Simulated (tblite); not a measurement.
Run report: CH7NO4Si2, geometry relaxation (part 1 of 2)

The run: geometry relaxation of CH7NO4Si2. Method and program: GFN2-xTB geometry optimisation, gas phase (tblite 0.8.0).

It belongs to a series of runs on one base structure; here: H on Si replaced by NHCHO.

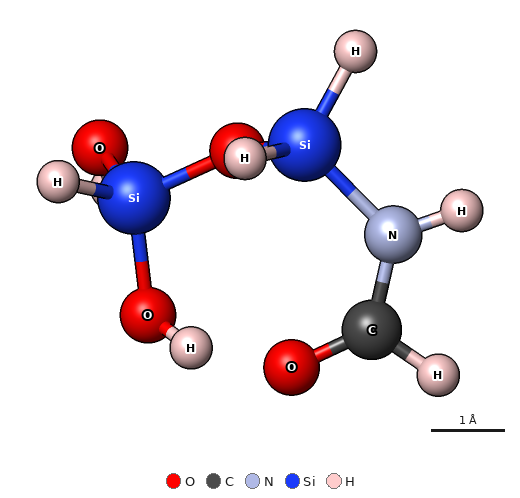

Fig. 1: The starting structure (ball-and-stick view, seen at a tilt).

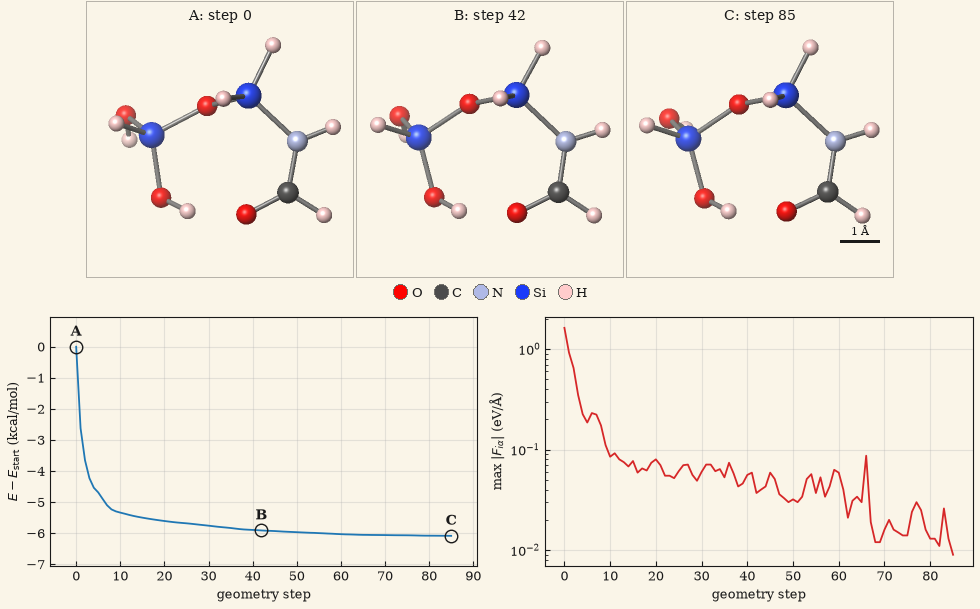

Fig. 2: Frames of the relaxation (ball-and-stick view, seen at a tilt) above the curves, on which the letters mark them (steps are counted from 0).

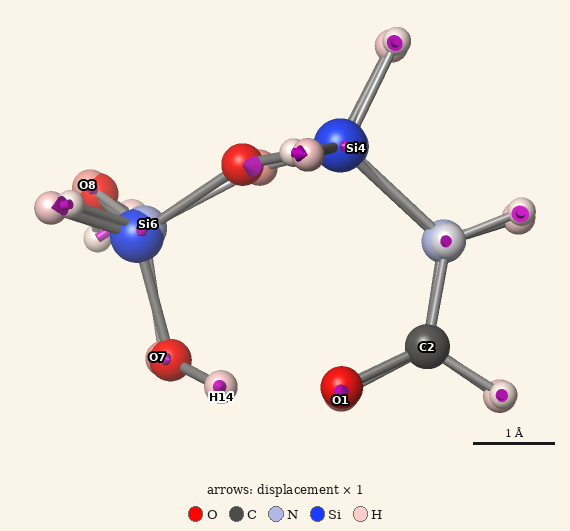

Fig. 3: Start (faint) and end (solid) with the displacements as pink arrows, at true length (ball-and-stick view, seen at a tilt). The two geometries are laid on each other by the best rigid fit. Over 85 geometry steps the energy falls by 6.08 kcal/mol. Largest force component: 1.6 eV/Å at the start, 0.009 eV/Å at the end. The largest move after the best rigid fit is that of H15, 0.51 Å. By element the largest moves are H 0.51 Å, O 0.35 Å, Si 0.14 Å, N 0.12 Å, C 0.02 Å. Distances before and after: Si4–O5 1.640 → 1.591 Å, Si6–H13 1.487 → 1.446 Å, Si6–O7 1.648 → 1.608 Å, N3–Si4 1.738 → 1.776 Å. Among the angles that change: Si4–O5–Si6 139.1° → 150.0°, H11–Si4–H12 109.5° → 117.7°, Si6–O8–H15 113.6° → 121.5°. (Atoms are counted from 1 in the order of the input.)

These pictures come from the run below.

## Input file
```
{"job": {"kind": "relax", "xc": "GFN2-xTB", "basis": "xTB"}, "charge": 0, "multiplicity": 1}
O      1.430800    -1.535800    -0.022200
C      2.145600    -0.604700    -0.371000
N      1.963100     0.718500    -0.144600
Si     0.582700     1.340200     0.708800
O     -0.789600     0.832700    -0.031600
Si    -1.906100    -0.368500     0.106700
O     -1.289400    -1.768600    -0.507000
O     -3.242300     0.011500    -0.761900
H      3.092100    -0.795900    -0.914700
H      2.602400     1.410400    -0.482600
H      0.637400     0.882200     2.123100
H      0.681300     2.804000     0.664100
H     -2.275900    -0.551000     1.535600
H     -0.334600    -1.907800    -0.317600
H     -3.302000    -0.459100    -1.607100
```

The first line tells a small driver script what to run in tblite; the rest is the geometry in Å.

Command:
```bash
OMP_NUM_THREADS=1 python <driver script> task.json out
```

## The program's output
```
step      E/eV     max force
  0    -778.17404    1.718
  1    -778.28781    1.301
  2    -778.33231    0.754
  3    -778.35731    0.424
  4    -778.37068    0.268
  5    -778.37722    0.245
  6    -778.38628    0.268
  7    -778.39511    0.238
  8    -778.40089    0.175
  9    -778.40366    0.117
 10    -778.40537    0.107
 11    -778.40691    0.093
 12    -778.40856    0.115
 13    -778.41002    0.110
 14    -778.41127    0.081
 15    -778.41240    0.095
 16    -778.41346    0.076
 17    -778.41445    0.083
 18    -778.41537    0.078
 19    -778.41625    0.086
 20    -778.41708    0.087
 21    -778.41787    0.080
 22    -778.41861    0.065
 23    -778.41925    0.073
 24    -778.41978    0.063
 25    -778.42030    0.063
 26    -778.42090    0.071
 27    -778.42159    0.072
 28    -778.42227    0.063
 29    -778.42292    0.072
 30    -778.42359    0.067
 31    -778.42432    0.075
 32    -778.42504    0.075
 33    -778.42565    0.065
 34    -778.42621    0.074
 35    -778.42683    0.074
 36    -778.42759    0.098
 37    -778.42833    0.075
 38    -778.42887    0.046
 39    -778.42922    0.047
 40    -778.42953    0.062
 41    -778.42989    0.070
 42    -778.43027    0.045
 43    -778.43059    0.041
 44    -778.43084    0.048
 45    -778.43110    0.065
 46    -778.43147    0.057
 47    -778.43185    0.042
 48    -778.43213    0.038
 49    -778.43240    0.035
 50    -778.43267    0.034
 51    -778.43297    0.032
 52    -778.43324    0.037
 53    -778.43350    0.051
 54    -778.43366    0.068
 55    -778.43398    0.046
 56    -778.43424    0.059
 57    -778.43457    0.042
 58    -778.43481    0.055
 59    -778.43516    0.071
 60    -778.43545    0.065
 61    -778.43569    0.045
 62    -778.43583    0.030
 63    -778.43602    0.047
 64    -778.43624    0.051
 65    -778.43640    0.035
 66    -778.43644    0.087
 67    -778.43655    0.021
 68    -778.43659    0.013
 69    -778.43665    0.016
 70    -778.43671    0.025
 71    -778.43681    0.030
 72    -778.43690    0.022
 73    -778.43695    0.015
 74    -778.43698    0.016
 75    -778.43702    0.017
 76    -778.43711    0.026
 77    -778.43725    0.033
 78    -778.43741    0.028
 79    -778.43752    0.018
 80    -778.43756    0.014
 81    -778.43758    0.014
 82    -778.43762    0.014
 83    -778.43767    0.027
 84    -778.43772    0.017
 85    -778.43776    0.010
```

## Trajectory as extended XYZ (Å, eV, eV/Å), 32 of the 86 frames kept, from step=0 to step=85
```
15
Properties=species:S:1:pos:R:3:forces:R:3 step=0 energy=-778.17404
O     1.4308   -1.5358   -0.0222    0.5720   1.4410  -0.2740
C     2.1456   -0.6047   -0.3710    0.1030  -0.2490   0.1030
N     1.9631    0.7185   -0.1446   -0.4270  -0.9340   0.0580
Si    0.5827    1.3402    0.7088   -1.6270  -0.0960   0.5430
O    -0.7896    0.8327   -0.0316    0.9650   0.4310   0.6760
Si   -1.9061   -0.3685    0.1067   -0.3460  -1.0410  -0.0570
O    -1.2894   -1.7686   -0.5070    0.3520   0.9220   0.4530
O    -3.2423    0.0115   -0.7619    0.7280  -0.4680  -0.1590
H     3.0921   -0.7959   -0.9147   -0.0680  -0.0990  -0.0440
H     2.6024    1.4104   -0.4826    0.4490  -0.3110  -0.2550
H     0.6374    0.8822    2.1231    0.0070   0.0210  -0.5060
H     0.6813    2.8040    0.6641   -0.0690  -0.2400  -0.2390
H    -2.2759   -0.5510    1.5356    0.1000   0.2620  -0.6620
H    -0.3346   -1.9078   -0.3176   -0.6410   0.0130  -0.1350
H    -3.3020   -0.4591   -1.6071   -0.0960   0.3480   0.4990
15
Properties=species:S:1:pos:R:3:forces:R:3 step=3 energy=-778.35731
O     1.4354   -1.4968   -0.0248   -0.0630   0.0690   0.0350
C     2.1654   -0.5954   -0.3736   -0.0730   0.2570   0.0730
N     1.9465    0.7068   -0.1415   -0.1890   0.0380   0.0920
Si    0.5368    1.3395    0.7345    0.1270  -0.0240  -0.0970
O    -0.7802    0.8328   -0.0065   -0.3490  -0.1530   0.1850
Si   -1.9095   -0.3940    0.1101    0.2360   0.2900   0.1350
O    -1.2810   -1.7358   -0.4952    0.1130  -0.2250  -0.1930
O    -3.2088   -0.0027   -0.7579    0.0180   0.0170  -0.0560
H     3.0960   -0.8015   -0.9210    0.1760  -0.0160  -0.1240
H     2.6118    1.3787   -0.4880    0.1230  -0.2060  -0.0500
H     0.6375    0.8804    2.1049    0.0080  -0.1540   0.1650
H     0.6767    2.7908    0.6504   -0.0940  -0.0810  -0.1910
H    -2.2730   -0.5367    1.5051   -0.0900   0.1540  -0.0100
H    -0.3489   -1.9093   -0.3208    0.1410  -0.0420   0.0250
H    -3.3091   -0.4488   -1.5975   -0.0840   0.0770   0.0120
15
Properties=species:S:1:pos:R:3:forces:R:3 step=5 energy=-778.37722
O     1.4339   -1.4848   -0.0238   -0.0490  -0.0620   0.0490
C     2.1665   -0.5863   -0.3716    0.0000   0.0540  -0.0320
N     1.9372    0.7119   -0.1380    0.0710  -0.0650  -0.0580
Si    0.5327    1.3375    0.7364    0.0280  -0.0540   0.0160
O    -0.7932    0.8281    0.0084    0.0350   0.1860   0.1550
Si   -1.9001   -0.3901    0.1143   -0.0240  -0.1850  -0.1060
O    -1.2757   -1.7373   -0.5014    0.1150  -0.0620  -0.0670
O    -3.1997   -0.0035   -0.7570   -0.0140   0.0600  -0.0300
H     3.1036   -0.8024   -0.9272   -0.0830   0.1080   0.0500
H     2.6179    1.3604   -0.4905    0.1230   0.0350  -0.0400
H     0.6379    0.8723    2.1087    0.0020  -0.1130   0.0880
H     0.6707    2.7842    0.6374   -0.1010  -0.0180  -0.1730
H    -2.2774   -0.5258    1.4994   -0.1160   0.1010   0.1280
H    -0.3437   -1.9121   -0.3200    0.0590  -0.0340   0.0030
H    -3.3150   -0.4439   -1.5968   -0.0460   0.0490   0.0180
15
Properties=species:S:1:pos:R:3:forces:R:3 step=8 energy=-778.40089
O     1.4288   -1.4739   -0.0169    0.0520  -0.0430  -0.0040
C     2.1639   -0.5777   -0.3720   -0.0650  -0.1320   0.0170
N     1.9386    0.7175   -0.1431    0.1070  -0.0270  -0.0440
Si    0.5351    1.3283    0.7478    0.0440   0.0190   0.1240
O    -0.8129    0.8434    0.0506   -0.0090  -0.0500   0.0260
Si   -1.8922   -0.4090    0.1102   -0.0910  -0.0230   0.0780
O    -1.2531   -1.7461   -0.5196    0.0470   0.0980   0.0610
O    -3.1869    0.0045   -0.7580    0.0240  -0.0060  -0.0130
H     3.1011   -0.7880   -0.9283   -0.0900   0.0070   0.0380
H     2.6421    1.3404   -0.4982    0.0100   0.1740   0.0140
H     0.6397    0.8448    2.1236    0.0460  -0.0070  -0.0910
H     0.6467    2.7715    0.5922   -0.0510  -0.0120  -0.0730
H    -2.3001   -0.4959    1.5038   -0.0240  -0.0220  -0.1190
H    -0.3240   -1.9219   -0.3184    0.0240  -0.0120  -0.0170
H    -3.3311   -0.4301   -1.5956   -0.0240   0.0350   0.0030
15
Properties=species:S:1:pos:R:3:forces:R:3 step=11 energy=-778.40691
O     1.4296   -1.4796   -0.0138   -0.0030  -0.0020   0.0230
C     2.1601   -0.5819   -0.3714    0.0420   0.0690   0.0050
N     1.9461    0.7175   -0.1457   -0.0530   0.0190   0.0560
Si    0.5396    1.3266    0.7540    0.0050  -0.0090  -0.0920
O    -0.8151    0.8419    0.0647    0.0410  -0.0500   0.0500
Si   -1.8957   -0.4123    0.1135    0.0420   0.0700  -0.0300
O    -1.2441   -1.7402   -0.5181    0.0080   0.0120   0.0210
O    -3.1839    0.0068   -0.7593   -0.0160   0.0120  -0.0020
H     3.0937   -0.7860   -0.9266    0.0270  -0.0710  -0.0470
H     2.6465    1.3517   -0.4976   -0.0710  -0.0180   0.0390
H     0.6458    0.8368    2.1214    0.0670  -0.0160   0.0080
H     0.6360    2.7680    0.5750   -0.0300  -0.0050  -0.0380
H    -2.3098   -0.4928    1.4976   -0.0700  -0.0520   0.0270
H    -0.3163   -1.9246   -0.3193    0.0220   0.0250   0.0040
H    -3.3370   -0.4240   -1.5963   -0.0120   0.0170  -0.0240
15
Properties=species:S:1:pos:R:3:forces:R:3 step=14 energy=-778.41127
O     1.4331   -1.4799   -0.0084    0.0170   0.0590   0.0200
C     2.1614   -0.5807   -0.3693    0.0430  -0.0230  -0.0120
N     1.9473    0.7183   -0.1414    0.0100  -0.0410  -0.0070
Si    0.5447    1.3251    0.7536    0.0010   0.0160   0.0580
O    -0.8131    0.8337    0.0844   -0.0070   0.0470  -0.0440
Si   -1.8961   -0.4089    0.1147   -0.0440  -0.0680   0.0010
O    -1.2338   -1.7318   -0.5135   -0.0160  -0.0570  -0.0260
O    -3.1818    0.0106   -0.7615   -0.0190   0.0260  -0.0170
H     3.0900   -0.7940   -0.9318    0.0150   0.0020  -0.0250
H     2.6409    1.3593   -0.4915   -0.0150  -0.0330   0.0000
H     0.6628    0.8276    2.1179    0.0630   0.0240   0.0130
H     0.6207    2.7634    0.5514   -0.0060   0.0200  -0.0120
H    -2.3300   -0.4976    1.4927   -0.0580  -0.0470   0.0300
H    -0.3060   -1.9227   -0.3194   -0.0010   0.0610   0.0260
H    -3.3446   -0.4145   -1.5997    0.0160   0.0150  -0.0060
15
Properties=species:S:1:pos:R:3:forces:R:3 step=16 energy=-778.41346
O     1.4358   -1.4760   -0.0035    0.0150  -0.0160   0.0180
C     2.1661   -0.5804   -0.3692   -0.0210  -0.0570   0.0020
N     1.9476    0.7161   -0.1387    0.0430  -0.0060  -0.0260
Si    0.5470    1.3253    0.7558   -0.0330   0.0010   0.0520
O    -0.8125    0.8321    0.0914   -0.0590  -0.0050  -0.0290
Si   -1.8988   -0.4109    0.1150   -0.0420  -0.0540   0.0330
O    -1.2301   -1.7322   -0.5130   -0.0260  -0.0140  -0.0030
O    -3.1823    0.0148   -0.7636    0.0180   0.0040  -0.0040
H     3.0902   -0.7989   -0.9374    0.0090   0.0370  -0.0070
H     2.6360    1.3599   -0.4882    0.0530   0.0210  -0.0380
H     0.6773    0.8249    2.1178    0.0480   0.0410   0.0210
H     0.6125    2.7626    0.5386    0.0090   0.0060   0.0070
H    -2.3455   -0.5046    1.4928   -0.0170  -0.0360  -0.0470
H    -0.3007   -1.9162   -0.3173   -0.0190   0.0590   0.0210
H    -3.3471   -0.4085   -1.6025    0.0220   0.0180   0.0000
15
Properties=species:S:1:pos:R:3:forces:R:3 step=19 energy=-778.41625
O     1.4404   -1.4764    0.0047    0.0120  -0.0470  -0.0010
C     2.1703   -0.5839   -0.3691   -0.0200   0.0490   0.0100
N     1.9516    0.7133   -0.1377   -0.0200   0.0390  -0.0020
Si    0.5453    1.3246    0.7595   -0.0040  -0.0380  -0.0740
O    -0.8166    0.8283    0.0954   -0.0110  -0.0470   0.0710
Si   -1.9064   -0.4174    0.1176    0.0180   0.0340  -0.0160
O    -1.2308   -1.7349   -0.5116   -0.0060   0.0130   0.0170
O    -3.1821    0.0201   -0.7664    0.0080  -0.0070   0.0020
H     3.0915   -0.8009   -0.9446   -0.0240   0.0250   0.0200
H     2.6352    1.3630   -0.4890    0.0300  -0.0300  -0.0350
H     0.7012    0.8294    2.1211    0.0060   0.0450   0.0110
H     0.6056    2.7625    0.5280    0.0090  -0.0440   0.0240
H    -2.3656   -0.5204    1.4888   -0.0050  -0.0220  -0.0160
H    -0.2983   -1.8996   -0.3118   -0.0100   0.0150   0.0070
H    -3.3457   -0.3998   -1.6067    0.0170   0.0150  -0.0160
15
Properties=species:S:1:pos:R:3:forces:R:3 step=22 energy=-778.41861
O     1.4474   -1.4797    0.0116   -0.0030   0.0410  -0.0120
C     2.1701   -0.5827   -0.3672    0.0150   0.0010  -0.0050
N     1.9534    0.7155   -0.1391   -0.0240  -0.0190  -0.0320
Si    0.5445    1.3190    0.7576    0.0550   0.0140   0.0270
O    -0.8235    0.8193    0.1127    0.0400   0.0080   0.0510
Si   -1.9125   -0.4218    0.1190   -0.0280  -0.0100  -0.0030
O    -1.2300   -1.7350   -0.5088    0.0160  -0.0050  -0.0020
O    -3.1798    0.0246   -0.7695   -0.0380   0.0120  -0.0250
H     3.0882   -0.7975   -0.9479   -0.0070   0.0110   0.0140
H     2.6406    1.3602   -0.4956   -0.0290  -0.0400  -0.0100
H     0.7237    0.8390    2.1243   -0.0240   0.0410  -0.0300
H     0.5986    2.7546    0.5181    0.0050  -0.0130   0.0180
H    -2.3864   -0.5361    1.4817   -0.0120  -0.0180   0.0390
H    -0.2957   -1.8836   -0.3057    0.0180  -0.0300   0.0010
H    -3.3431   -0.3881   -1.6130    0.0150   0.0080  -0.0310
15
Properties=species:S:1:pos:R:3:forces:R:3 step=25 energy=-778.42030
O     1.4512   -1.4786    0.0157   -0.0300  -0.0060   0.0040
C     2.1714   -0.5816   -0.3666   -0.0110  -0.0400  -0.0170
N     1.9514    0.7154   -0.1446    0.0020  -0.0120  -0.0330
Si    0.5501    1.3167    0.7583   -0.0190   0.0270   0.0260
O    -0.8244    0.8116    0.1337   -0.0170  -0.0200   0.0190
Si   -1.9202   -0.4252    0.1201   -0.0110  -0.0090   0.0240
O    -1.2271   -1.7347   -0.5064    0.0060   0.0200   0.0000
O    -3.1823    0.0290   -0.7748    0.0180  -0.0150  -0.0040
H     3.0862   -0.7940   -0.9491    0.0470  -0.0180  -0.0120
H     2.6412    1.3541   -0.5027   -0.0050   0.0330  -0.0250
H     0.7379    0.8518    2.1245   -0.0070   0.0020   0.0480
H     0.5944    2.7481    0.5129    0.0160   0.0610  -0.0010
H    -2.4037   -0.5507    1.4807   -0.0020  -0.0070  -0.0040
H    -0.2915   -1.8760   -0.3011   -0.0040  -0.0300  -0.0020
H    -3.3388   -0.3779   -1.6227    0.0170   0.0140  -0.0230
15
Properties=species:S:1:pos:R:3:forces:R:3 step=27 energy=-778.42159
O     1.4508   -1.4781    0.0185   -0.0010  -0.0450  -0.0100
C     2.1721   -0.5843   -0.3683   -0.0150   0.0180  -0.0190
N     1.9492    0.7135   -0.1525   -0.0140   0.0230   0.0020
Si    0.5534    1.3182    0.7612   -0.0430   0.0030  -0.0380
O    -0.8249    0.8044    0.1505   -0.0290  -0.0140   0.0260
Si   -1.9277   -0.4286    0.1230    0.0420   0.0130   0.0080
O    -1.2252   -1.7331   -0.5044   -0.0100   0.0090  -0.0060
O    -3.1840    0.0307   -0.7797    0.0510  -0.0350   0.0120
H     3.0892   -0.7933   -0.9504    0.0120  -0.0490   0.0060
H     2.6395    1.3519   -0.5105   -0.0110   0.0320  -0.0240
H     0.7466    0.8638    2.1286    0.0080  -0.0120   0.0710
H     0.5942    2.7495    0.5118    0.0170   0.0500  -0.0080
H    -2.4159   -0.5635    1.4811   -0.0100   0.0030  -0.0150
H    -0.2893   -1.8737   -0.2979   -0.0220  -0.0160  -0.0010
H    -3.3326   -0.3695   -1.6327    0.0240   0.0210  -0.0050
15
Properties=species:S:1:pos:R:3:forces:R:3 step=30 energy=-778.42359
O     1.4517   -1.4804    0.0197    0.0350  -0.0040  -0.0340
C     2.1706   -0.5865   -0.3729   -0.0020   0.0260   0.0070
N     1.9437    0.7133   -0.1650   -0.0210   0.0060   0.0200
Si    0.5549    1.3216    0.7646    0.0230   0.0110   0.0210
O    -0.8295    0.7941    0.1814    0.0070   0.0600   0.0120
Si   -1.9335   -0.4339    0.1289    0.0330  -0.0170  -0.0030
O    -1.2223   -1.7300   -0.5034   -0.0110  -0.0440  -0.0270
O    -3.1790    0.0287   -0.7856    0.0160  -0.0060   0.0140
H     3.0932   -0.7983   -0.9502   -0.0550  -0.0240   0.0300
H     2.6349    1.3513   -0.5259   -0.0520   0.0000  -0.0030
H     0.7594    0.8802    2.1410    0.0080   0.0160  -0.0430
H     0.5955    2.7561    0.5075    0.0050  -0.0350  -0.0050
H    -2.4359   -0.5805    1.4795   -0.0200   0.0040   0.0000
H    -0.2882   -1.8742   -0.2933   -0.0120  -0.0070   0.0040
H    -3.3199   -0.3533   -1.6483    0.0440   0.0140   0.0080
15
Properties=species:S:1:pos:R:3:forces:R:3 step=33 energy=-778.42565
O     1.4567   -1.4847    0.0171   -0.0470   0.0110   0.0150
C     2.1683   -0.5855   -0.3763   -0.0100  -0.0440   0.0250
N     1.9348    0.7143   -0.1742    0.0010  -0.0340   0.0100
Si    0.5585    1.3263    0.7703    0.0040   0.0020   0.0280
O    -0.8349    0.7909    0.2176   -0.0100   0.0190  -0.0130
Si   -1.9336   -0.4414    0.1350   -0.0060  -0.0080   0.0020
O    -1.2203   -1.7324   -0.5060    0.0090  -0.0070   0.0040
O    -3.1699    0.0257   -0.7890   -0.0090   0.0210   0.0150
H     3.0901   -0.8073   -0.9468    0.0110   0.0610  -0.0210
H     2.6217    1.3522   -0.5427   -0.0400   0.0070  -0.0020
H     0.7767    0.8988    2.1488    0.0200   0.0110  -0.0410
H     0.5966    2.7579    0.4998    0.0010  -0.0230  -0.0070
H    -2.4619   -0.5981    1.4759    0.0090   0.0040  -0.0200
H    -0.2881   -1.8758   -0.2879    0.0100  -0.0250  -0.0070
H    -3.2992   -0.3329   -1.6634    0.0580   0.0060   0.0110
15
Properties=species:S:1:pos:R:3:forces:R:3 step=36 energy=-778.42759
O     1.4541   -1.4888    0.0180   -0.0230  -0.0220   0.0320
C     2.1654   -0.5899   -0.3755   -0.0180   0.0180  -0.0140
N     1.9265    0.7097   -0.1786   -0.0140   0.0050   0.0220
Si    0.5610    1.3295    0.7761   -0.0530  -0.0350  -0.0740
O    -0.8404    0.7910    0.2448   -0.0180  -0.0460  -0.0100
Si   -1.9341   -0.4480    0.1397    0.0080   0.0360  -0.0060
O    -1.2186   -1.7361   -0.5066    0.0130   0.0440   0.0270
O    -3.1641    0.0268   -0.7894    0.0070   0.0010  -0.0040
H     3.0879   -0.8056   -0.9473    0.0040   0.0290  -0.0120
H     2.6017    1.3541   -0.5572   -0.0070  -0.0230  -0.0070
H     0.7977    0.9178    2.1500    0.0270  -0.0290   0.0680
H     0.5983    2.7561    0.4930   -0.0030   0.0300  -0.0190
H    -2.4833   -0.6153    1.4699    0.0260   0.0040   0.0020
H    -0.2873   -1.8796   -0.2842    0.0100  -0.0300  -0.0140
H    -3.2693   -0.3138   -1.6744    0.0410   0.0170   0.0080
```

The GFN2-xTB geometry optimisation behind this (15 atoms in its input) took 0.67 s of wall time on one thread of Arm Neoverse V1, with a peak memory of 0.18 GiB. The host was shared with other jobs.
